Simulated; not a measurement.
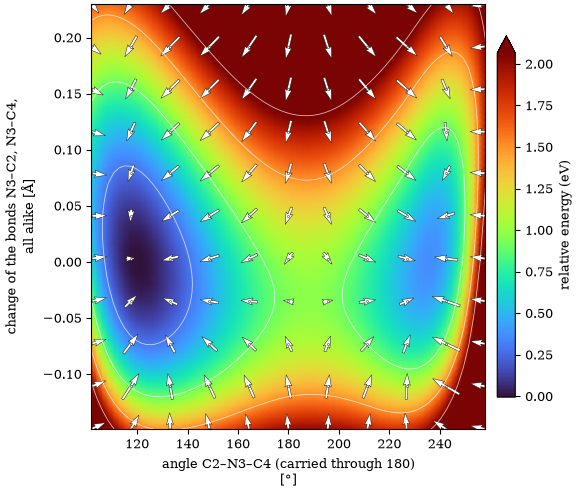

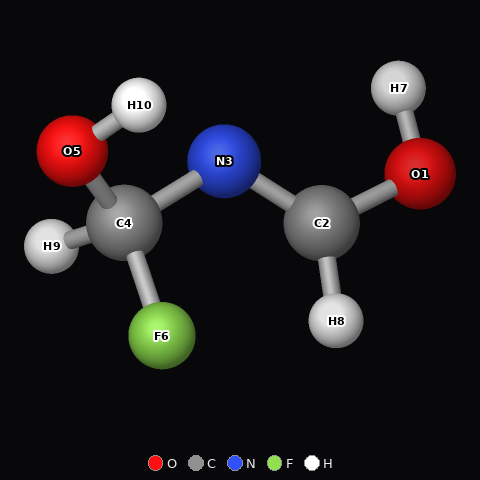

Energy landscape of C2H4FNO2, SMILES OC=NC(O)F. 
- Coordinates scanned: (1) angle C2–N3–C4 (carried through 180); (2) change of the bonds N3–C2, N3–C4, all alike.
- Nothing is relaxed (all other coordinates rigid).
- The grid has 11 × 11 points.
- Points are written as (first, second).
- All energies are given in eV relative to the relaxed molecule at the same level.
- Method: RKS PBE-D4/def2-SVP.

The picture shows a smooth colour map with a few white contour lines, dots at the grid points, arrows along the force (downhill), their lengths compressed, one colour for all values above the top of the scale. Between grid points the surface is interpolated. The second picture is the structure at the lowest point.

Where are the wells?

Answer. The lowest grid point is at (117.5°, 0.003 Å), 0.006 eV from the relaxed molecule at the same level. A higher local minimum lies near (242.5°, 0.003 Å) (0.47 eV above the lowest at that grid point). The highest grid point, (258.1°, −0.149 Å), lies 7.56 eV above the lowest. On the interpolated surface the easiest way out of the lowest well to the well at about (235°, 0.00 Å) passes a barrier of about 0.98 eV. Round the minimum the valley is somewhat tilted: raising the first coordinate shifts the best value of the second coordinate downwards (coupling k₁₂/√(k₁₁k₂₂) about 0.3).

Time for the 121 points that were run: 9.5 min on 1 thread of Arm Neoverse V2 (shared host).
